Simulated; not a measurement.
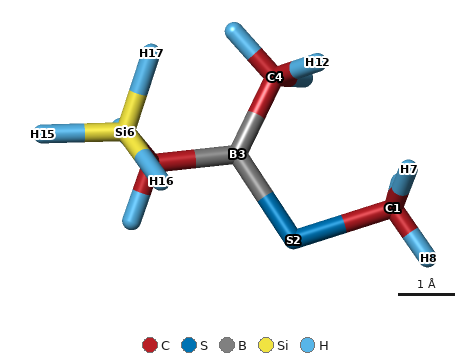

*The starting structure (stick view, seen at a tilt; atoms are numbered from 1 in the order of the input).*

# Nudged elastic band of C₃H₁₁BSSi (part 1 of 2)

- system: C₃H₁₁BSSi, SMILES CSB(C)C[SiH3]
- method: RKS B3LYP-D4/6-31G

It belongs to a series of runs on one base structure; here: band between the two ends. Figures and captions count atoms from 1; the log counts them from 0 in places.

### Input
```yaml
crystal:
  periodic: [false, false, false]
  atoms:
    - { symbol: C, position_ang: [0.624575, -2.466228, -1.441756] }
    - { symbol: S, position_ang: [-0.75108, -1.170457, -1.32545] }
    - { symbol: B, position_ang: [0.01736, 0.252319, -0.432112] }
    - { symbol: C, position_ang: [1.523322, 0.213965, 0.024492] }
    - { symbol: C, position_ang: [-0.929882, 1.456233, -0.126145] }
    - { symbol: Si, position_ang: [-1.538734, 1.361248, 1.709588] }
    - { symbol: H, position_ang: [0.921476, -2.788084, -0.442928] }
    - { symbol: H, position_ang: [0.208155, -3.307463, -1.994989] }
    - { symbol: H, position_ang: [1.481389, -2.056264, -1.977485] }
    - { symbol: H, position_ang: [2.195322, 0.128485, -0.842658] }
    - { symbol: H, position_ang: [1.810656, 1.112876, 0.581825] }
    - { symbol: H, position_ang: [1.737599, -0.657211, 0.660451] }
    - { symbol: H, position_ang: [-1.822795, 1.495711, -0.761518] }
    - { symbol: H, position_ang: [-0.391363, 2.409252, -0.223135] }
    - { symbol: H, position_ang: [-2.356304, 2.575268, 2.055333] }
    - { symbol: H, position_ang: [-2.380858, 0.137818, 1.92527] }
    - { symbol: H, position_ang: [-0.368035, 1.302233, 2.651517] }
basis:
  gaussian: { orbitals: "6-31G" }
hamiltonian:
  xc: b3lyp
  dispersion: d4
neb:
  order_check: false
  images: 5
  f_tol: 0.03
  max_iterations: 20
  final_atoms:
    - { symbol: C, position_ang: [0.61092247, -2.51524732, -1.36622442] }
    - { symbol: S, position_ang: [-0.76374626, -1.21593067, -1.28254289] }
    - { symbol: B, position_ang: [0.01068655, 0.23631374, -0.44389403] }
    - { symbol: C, position_ang: [1.51925091, 0.21299224, 0.00555312] }
    - { symbol: C, position_ang: [-0.93539869, 1.44877811, -0.16918701] }
    - { symbol: Si, position_ang: [-1.51476336, 1.42368791, 1.67833421] }
    - { symbol: H, position_ang: [0.92196071, -2.79701887, -0.35971309] }
    - { symbol: H, position_ang: [0.18746161, -3.37787783, -1.87959322] }
    - { symbol: H, position_ang: [1.45994032, -2.12690335, -1.92969037] }
    - { symbol: H, position_ang: [1.81318988, 1.13496105, 0.51956478] }
    - { symbol: H, position_ang: [1.73220254, -0.62812162, 0.68074066] }
    - { symbol: H, position_ang: [2.18722347, 0.08366597, -0.85854158] }
    - { symbol: H, position_ang: [-1.83777931, 1.46260331, -0.79204592] }
    - { symbol: H, position_ang: [-0.40068291, 2.39843385, -0.31046748] }
    - { symbol: H, position_ang: [-2.33194247, 2.64711693, 1.99016725] }
    - { symbol: H, position_ang: [-2.34864843, 0.20671235, 1.95481612] }
    - { symbol: H, position_ang: [-0.32907403, 1.40553522, 2.60302387] }
  initial_path:
    images:
      - { positions_ang: [[0.624575, -2.466228, -1.441756], [-0.75108, -1.170457, -1.32545], [0.01736, 0.252319, -0.432112], [1.523322, 0.213965, 0.024492], [-0.929882, 1.456233, -0.126145], [-1.538734, 1.361248, 1.709588], [0.921476, -2.788084, -0.442928], [0.208155, -3.307463, -1.994989], [1.481389, -2.056264, -1.977485], [2.195322, 0.128485, -0.842658], [1.810656, 1.112876, 0.581825], [1.737599, -0.657211, 0.660451], [-1.822795, 1.495711, -0.761518], [-0.391363, 2.409252, -0.223135], [-2.356304, 2.575268, 2.055333], [-2.380858, 0.137818, 1.92527], [-0.368035, 1.302233, 2.651517]] }
      - { positions_ang: [[0.44696624, -2.43537298, -1.36613062], [-0.42943163, -1.03845642, -1.60945884], [0.11634604, 0.2825987, -0.51208661], [1.62352416, 0.32178528, 0.04338455], [-0.91884129, 1.38175055, -0.1593497], [-1.44932244, 1.25100061, 1.67187906], [0.33417037, -2.62887741, -0.49425223], [0.14355108, -3.25595655, -1.97659566], [1.29715087, -2.19548389, -1.50270678], [2.29008725, 0.38324038, -0.78711841], [1.76371491, 1.16257712, 0.68627062], [1.86247749, -0.58389891, 0.60117974], [-1.83165383, 1.31538732, -0.77990174], [-0.49972649, 2.38366031, -0.27473618], [-2.34939365, 2.35900872, 2.04154741], [-2.15483862, -0.01672023, 1.89983092], [-0.26397747, 1.31345839, 2.55854447]] }
      - { positions_ang: [[0.26935749, -2.40451797, -1.29050524], [-0.10778326, -0.90645583, -1.89346767], [0.21533209, 0.31287841, -0.59206122], [1.72372632, 0.42960555, 0.0622771], [-0.90780058, 1.3072681, -0.1925544], [-1.35991088, 1.14075322, 1.63417013], [-0.25313527, -2.46967082, -0.54557645], [0.07894715, -3.2044501, -1.95820231], [1.11291274, -2.33470378, -1.02792856], [2.38485251, 0.63799577, -0.73157882], [1.71677382, 1.21227825, 0.79071624], [1.98735597, -0.51058682, 0.54190848], [-1.84051266, 1.13506363, -0.79828548], [-0.60808997, 2.35806862, -0.32633736], [-2.34248329, 2.14274945, 2.02776181], [-1.92881924, -0.17125846, 1.87439184], [-0.15991995, 1.32468378, 2.46557194]] }
      - { positions_ang: [[0.09174873, -2.37366295, -1.21487987], [0.21386511, -0.77445525, -2.17747651], [0.31431813, 0.34315811, -0.67203584], [1.82392849, 0.53742583, 0.08116965], [-0.89675987, 1.23278566, -0.22575911], [-1.27049931, 1.03050583, 1.59646119], [-0.8404409, -2.31046424, -0.59690068], [0.01434323, -3.15294365, -1.93980897], [0.92867461, -2.47392366, -0.55315035], [2.47961776, 0.89275115, -0.67603922], [1.66983273, 1.26197937, 0.89516186], [2.11223446, -0.43727474, 0.48263722], [-1.84937149, 0.95473995, -0.81666922], [-0.71645346, 2.33247694, -0.37793854], [-2.33557294, 1.92649017, 2.01397622], [-1.70279986, -0.32579669, 1.84895275], [-0.05586242, 1.33590917, 2.37259941]] }
      - { positions_ang: [[0.26480664, -2.42085774, -1.26532805], [-0.11200534, -0.92161372, -1.8791653], [0.2131076, 0.30754332, -0.59598857], [1.7223693, 0.4292813, 0.05596414], [-0.90963947, 1.30478314, -0.20690174], [-1.35192066, 1.16156652, 1.6237522], [-0.2529737, -2.47264911, -0.51783815], [0.07204936, -3.22792171, -1.91973705], [1.10576318, -2.35825023, -1.01199702], [2.25747513, 0.97348778, -0.27750455], [1.69062267, 0.6319457, 0.82368813], [2.13723079, -0.26362783, 0.03557762], [-1.84550743, 1.12402774, -0.80846145], [-0.61119661, 2.35446257, -0.35544819], [-2.33436278, 2.16669909, 2.0060399], [-1.91808271, -0.14829368, 1.88424054], [-0.14693296, 1.35911785, 2.44940756]] }
      - { positions_ang: [[0.43786456, -2.46805253, -1.31577624], [-0.4378758, -1.0687722, -1.58085409], [0.11189708, 0.27192853, -0.5199413], [1.62081011, 0.32113677, 0.03075863], [-0.92251908, 1.37678063, -0.18804438], [-1.43334201, 1.29262721, 1.65104321], [0.33449351, -2.63483399, -0.43877562], [0.12975548, -3.30289977, -1.89966513], [1.28285175, -2.24257679, -1.4708437], [2.0353325, 1.05422442, 0.12103011], [1.7114126, 0.00191204, 0.75221439], [2.16222713, -0.08998093, -0.41148198], [-1.84164337, 1.29331552, -0.80025369], [-0.50593976, 2.37644821, -0.33295784], [-2.33315262, 2.40690801, 1.99810357], [-2.13336557, 0.02920933, 1.91952833], [-0.23800349, 1.38232653, 2.52621571]] }
      - { positions_ang: [[0.61092247, -2.51524732, -1.36622442], [-0.76374626, -1.21593067, -1.28254289], [0.01068655, 0.23631374, -0.44389403], [1.51925091, 0.21299224, 0.00555312], [-0.93539869, 1.44877811, -0.16918701], [-1.51476336, 1.42368791, 1.67833421], [0.92196071, -2.79701887, -0.35971309], [0.18746161, -3.37787783, -1.87959322], [1.45994032, -2.12690335, -1.92969037], [1.81318988, 1.13496105, 0.51956478], [1.73220254, -0.62812162, 0.68074066], [2.18722347, 0.08366597, -0.85854158], [-1.83777931, 1.46260331, -0.79204592], [-0.40068291, 2.39843385, -0.31046748], [-2.33194247, 2.64711693, 1.99016725], [-2.34864843, 0.20671235, 1.95481612], [-0.32907403, 1.40553522, 2.60302387]] }
```

Machine: 1 thread of Intel Xeon @ 2.50GHz (Skylake/Cascade Lake), 189 GiB of memory available, shared host.

Command:
```bash
dft run input.yaml --threads 1 --pin off --max-ram 2048MiB --backend cpu --events-out ev --progress --plain --runs-dir out
```

### Output
```
Engine: dft, x86_64-unknown-linux-gnu
Functional definition: B3LYP
  parameter a0 = 0.2
  parameter ax = 0.72
  parameter ac = 0.81
  exchange = (1 - a0 - ax)*slater_x + ax*b88_x + a0*exact_x
  correlation = (1 - ac)*vwn_rpa_c + ac*lyp_c
1219 factors; integrals over basis functions are off by at most 1.7e-4 eV
mean field evaluation 1: about -22670.1664 eV, gradient 6.0e1 eV
mean field evaluation 2: about -22665.9638 eV, gradient 6.9e1 eV
mean field evaluation 4: about -22678.9278 eV, gradient 2.7e0 eV
mean field evaluation 8: about -22678.9388 eV, gradient 1.6e-1 eV
mean field evaluation 16: about -22678.9389 eV, gradient 2.4e-5 eV
mean field -22678.93890135 eV, -833.4356322876 hartree, gradient 2.4e-5 eV, S^2 0.000000; 0 other end points of the search recorded, 0 dependent functions left out
the calculation of the forces begins
reference -22678.93917973 eV, -833.4356425180 hartree; 32, 32 occupied and 52, 52 virtual orbitals, 1219 factors
1219 factors; integrals over basis functions are off by at most 1.7e-4 eV
mean field evaluation 32: about -22678.9389 eV, gradient 2.4e-5 eV
mean field -22678.93887793 eV, -833.4356314269 hartree, gradient 2.4e-5 eV, S^2 0.000000; 0 other end points of the search recorded, 0 dependent functions left out
[... from here on the field's lines of each further geometry are left out, up to the last ...]
NEB iter   1: max|band force component| = 2.450e1 eV/Å  barrier→ = 11.1865 eV  barrier← = 11.1865 eV  Δτ_max = 0.2000 Å  (174 SCF iters)
NEB iter   2: max|band force component| = 7.668e0 eV/Å  barrier→ = 2.2410 eV  barrier← = 2.2410 eV  Δτ_max = 0.1984 Å  (139 SCF iters)
NEB iter   3: max|band force component| = 3.556e0 eV/Å  barrier→ = 0.7192 eV  barrier← = 0.7192 eV  Δτ_max = 0.2000 Å  (133 SCF iters)
NEB iter   4: max|band force component| = 9.393e-1 eV/Å  barrier→ = 0.4831 eV  barrier← = 0.4831 eV  Δτ_max = 0.2000 Å  (138 SCF iters)
NEB iter   5: max|band force component| = 4.557e-1 eV/Å  barrier→ = 0.3158 eV  barrier← = 0.3158 eV  CI = image 3  Δτ_max = 0.1993 Å  (127 SCF iters)
NEB iter   6: max|band force component| = 5.826e-1 eV/Å  barrier→ = 0.2262 eV  barrier← = 0.2261 eV  CI = image 3  Δτ_max = 0.2000 Å  (125 SCF iters)
NEB iter   7: max|band force component| = 5.891e-1 eV/Å  barrier→ = 0.1507 eV  barrier← = 0.1506 eV  CI = image 3  Δτ_max = 0.2000 Å  (124 SCF iters)
NEB iter   8: max|band force component| = 3.979e-1 eV/Å  barrier→ = 0.0788 eV  barrier← = 0.0787 eV  CI = image 3  Δτ_max = 0.2000 Å  (123 SCF iters)
NEB iter   9: max|band force component| = 3.108e-1 eV/Å  barrier→ = 0.0418 eV  barrier← = 0.0418 eV  CI = image 3  Δτ_max = 0.1966 Å  (118 SCF iters)
NEB iter  10: max|band force component| = 9.367e-1 eV/Å  barrier→ = 0.0204 eV  barrier← = 0.0203 eV  CI = image 4  Δτ_max = 0.1400 Å  (118 SCF iters)
NEB iter  11: max|band force component| = 7.159e-2 eV/Å  barrier→ = 0.0190 eV  barrier← = 0.0190 eV  CI = image 4  Δτ_max = 0.1021 Å  (117 SCF iters)
NEB iter  12: max|band force component| = 1.064e-1 eV/Å  barrier→ = 0.0185 eV  barrier← = 0.0185 eV  CI = image 4  Δτ_max = 0.0391 Å  (117 SCF iters)
NEB iter  13: max|band force component| = 3.015e-2 eV/Å  barrier→ = 0.0184 eV  barrier← = 0.0184 eV  CI = image 4  Δτ_max = 0.0498 Å  (114 SCF iters)
NEB iter  14: max|band force component| = 3.015e-2 eV/Å  barrier→ = 0.0182 eV  barrier← = 0.0182 eV  CI = image 4  Δτ_max = 0.0512 Å  (115 SCF iters)
NEB iter  15: max|band force component| = 3.557e-2 eV/Å  barrier→ = 0.0181 eV  barrier← = 0.0181 eV  CI = image 4  Δτ_max = 0.0256 Å  (118 SCF iters)
the calculation of the forces begins
reference -22678.93026608 eV, -833.4353149472 hartree; 32, 32 occupied and 52, 52 virtual orbitals, 1219 factors
1219 factors; integrals over basis functions are off by at most 1.7e-4 eV
mean field -22678.92478921 eV, -833.4351136760 hartree, gradient 5.9e-5 eV, S^2 0.000000; 1 other end points of the search recorded, 0 dependent functions left out
the calculation of the forces begins
reference -22678.92506744 eV, -833.4351239010 hartree; 32, 32 occupied and 52, 52 virtual orbitals, 1219 factors
NEB iter  16: max|band force component| = 1.805e-2 eV/Å  barrier→ = 0.0180 eV  barrier← = 0.0179 eV  CI = image 4  Δτ_max = 0.0000 Å  (243 SCF iters)
```

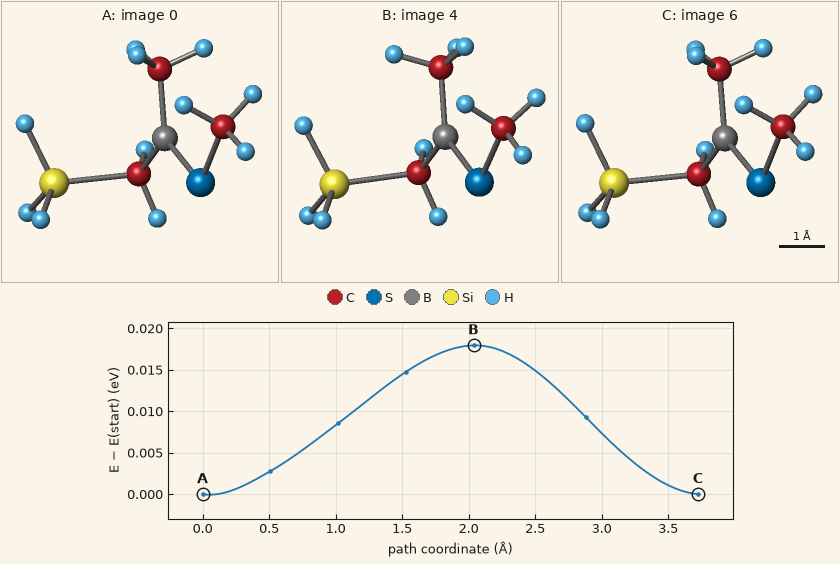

*Images of the last band (counted from 0; ball-and-stick, seen at a tilt) above the energy along the path; the line is a cubic interpolation that uses the forces.*

The highest image is number 4, 0.018 eV above the start and 0.018 eV above the end (the climbing image); start and end have the same energy. The path is 3.72 Å long. The band converged in 16 iterations.

Run time: the B3LYP-D4/6-31G path search behind this (17 atoms in its input) needed 21 min on one thread of Intel Xeon at 2.5 GHz (Skylake/Cascade Lake). The machine was shared, and the program was a development build.
